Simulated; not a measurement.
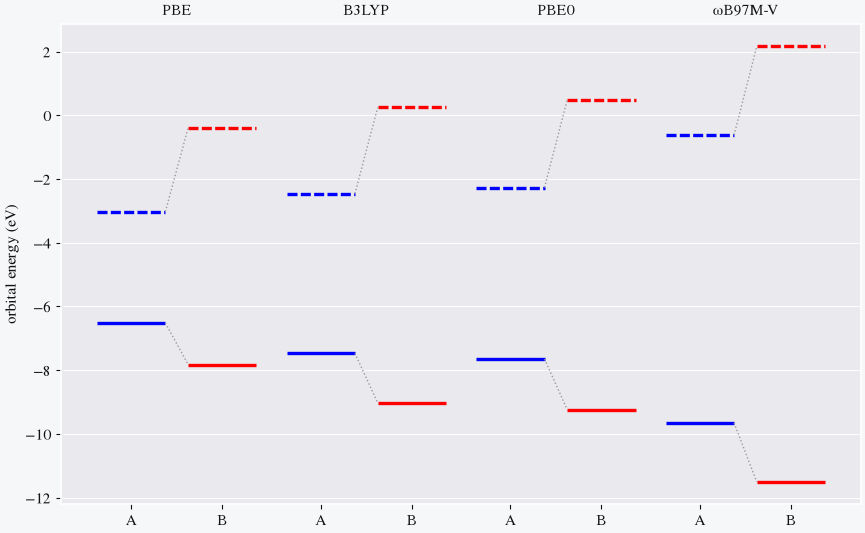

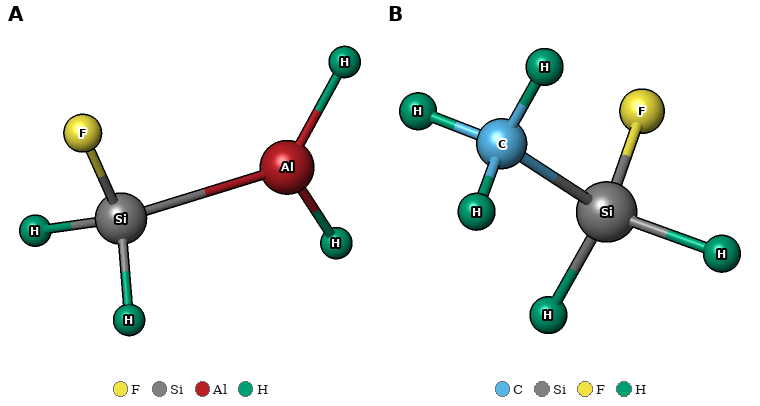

One change: A, AlSiH₄F (SMILES F[SiH2][AlH2]), becomes B, CH₅FSi (SMILES C[SiH2]F). AlH₂ on Si is replaced by CH₃. HOMO (solid) and LUMO (dashed) computed in def2-TZVPP at PBE0-D4/def2-TZVP geometries, both minima by their frequencies, gas phase. Empty levels above zero depend strongly on the basis.

What does the change do to HOMO and LUMO?

PBE: the HOMO falls by 1.31 eV, the LUMO rises by 2.63 eV, and the separation goes from 3.49 to 7.43 eV. B3LYP: the HOMO falls by 1.55 eV, the LUMO rises by 2.71 eV, and the separation goes from 5.01 to 9.27 eV. PBE0: the HOMO falls by 1.58 eV, the LUMO rises by 2.76 eV, and the separation goes from 5.38 to 9.73 eV. ωB97M-V: the HOMO falls by 1.86 eV, the LUMO rises by 2.79 eV, and the separation goes from 9.03 to 13.68 eV.

Do the functionals agree on the effect?

They agree on the direction for both levels; the HOMO shift lies between −1.86 and −1.31 eV and the LUMO shift between 2.63 and 2.79 eV, while the separations themselves differ by up to 6.2 eV between functionals.
